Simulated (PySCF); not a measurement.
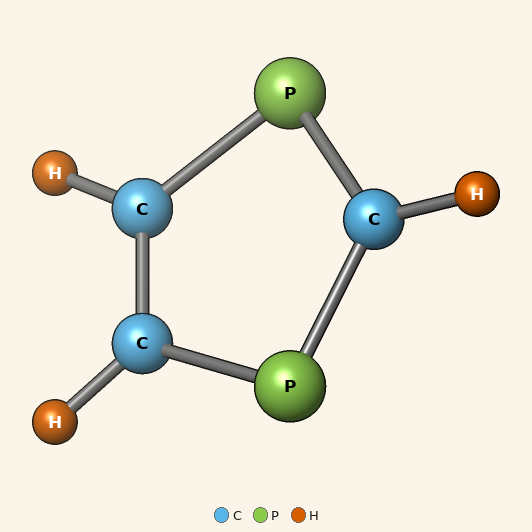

State: charge −1, singlet. Computed geometry: GFN2-xTB optimisation. No frequency run is at hand to confirm it as a minimum. Properties computed with ωB97X-D/def2-SVPD, gas phase (PySCF 2.14.0).

**Give the mean static polarisability at this level.**

95.2 bohr³.

**Give the HOMO energy (Kohn–Sham orbital) at this level.**

−2.39 eV.

The geometry is semi-empirical. Around P such bond lengths and angles can be off by a tenth of an ångström or more and by several degrees, and values that hang on the shape move with them.

The TDDFT wB97X-D/def2-SVPD run behind this (8 atoms in its input) needed 11 s of wall time on one thread (processor not recorded).
